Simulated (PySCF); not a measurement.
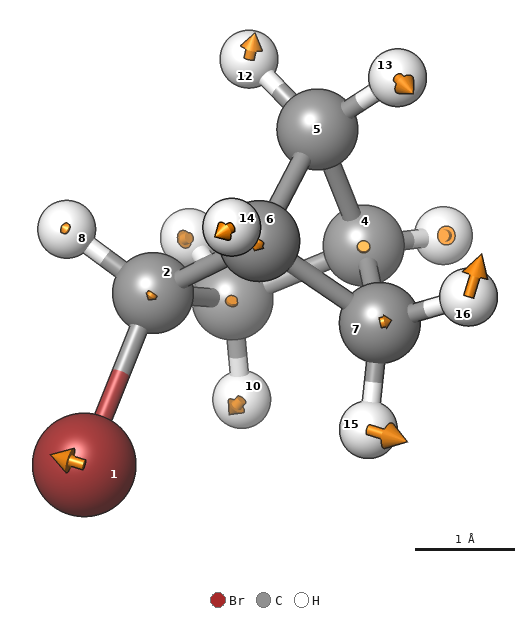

This is a relaxation of C6H9Br. The starting structure is drawn; orange arrows show the displacements, magnified 10 times. The two geometries are superimposed by the best rigid fit.

The picture is a ball-and-stick view, seen from a free direction.

The start comes from GFN2-xTB.

Computed with PySCF 2.14.0, density-fitted response routines, PBE0-D3(BJ)/def2-SVP geometry optimisation, gas phase. 

Question: What happened in the run?

Answer: The largest moves after the best rigid fit, 0.048 Å, are those of H atoms. By element the largest moves are H 0.048 Å, Br 0.038 Å, C 0.013 Å. Near-neighbour distances that change, for instance: C–H 1.086 → 1.098 Å, C–C 1.536 → 1.544 Å, Br–C 1.962 → 1.954 Å. The energy falls by 3.26 kJ/mol in 3 geometry steps. The run took 98 s on 1 thread of Intel(R) Xeon(R) Platinum 8259CL CPU @ 2.50GHz (shared host).
